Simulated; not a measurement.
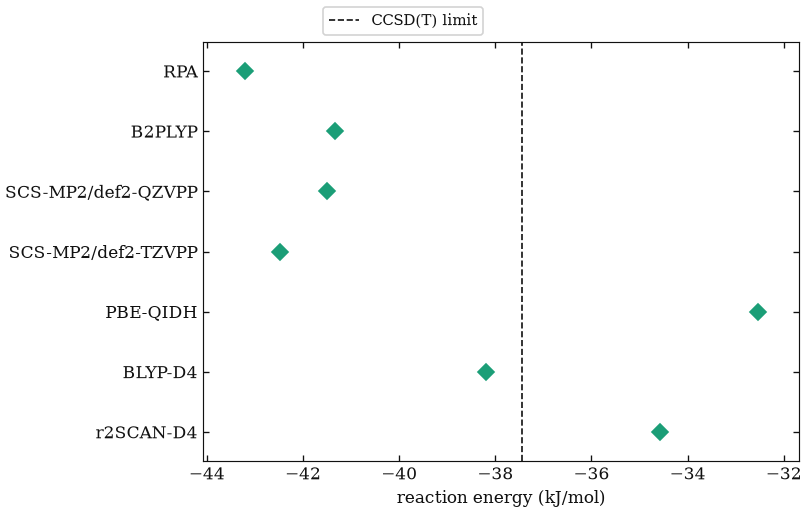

Electronic reaction energy of BSiH₅S (BS[SiH3]) + CH₄BFO₂ (OBOCF) → CH₆BFO₂Si (FCOBO[SiH3]) + BH₃S (BS) (SMILES in brackets) at several levels (functionals in def2-TZVPP unless a basis is named), isolated molecules at PBE0-D4 triple-zeta geometries, minima by their frequencies, no zero-point or thermal terms. The line is frozen-core CCSD(T) at the basis limit (MP2 extrapolated from triple and quadruple zeta, plus CCSD(T) less MP2 in a smaller set). RPA, B2PLYP and PBE-QIDH hold a correlation term that converges slowly with the basis, so part of the distance to the limit is basis error. No dispersion term is added to B2PLYP and PBE-QIDH. The distance of SCS-MP2/def2-QZVPP and SCS-MP2/def2-TZVPP to the limit includes basis error.

**What range do the values span, the line included?**

From −43.2 kJ/mol (RPA) to −32.5 kJ/mol (PBE-QIDH).

**Give the values.**

```csv
level,kJ/mol,less CCSD(T) limit
RPA,−43.2,−5.8
B2PLYP,−41.3,−3.9
SCS-MP2/def2-QZVPP,−41.5,−4.0
SCS-MP2/def2-TZVPP,−42.5,−5.0
PBE-QIDH,−32.5,4.9
BLYP-D4,−38.2,−0.7
r2SCAN-D4,−34.6,2.9
CCSD(T) limit,−37.5,0.0
```

Caveats: one conformer of each flexible molecule.
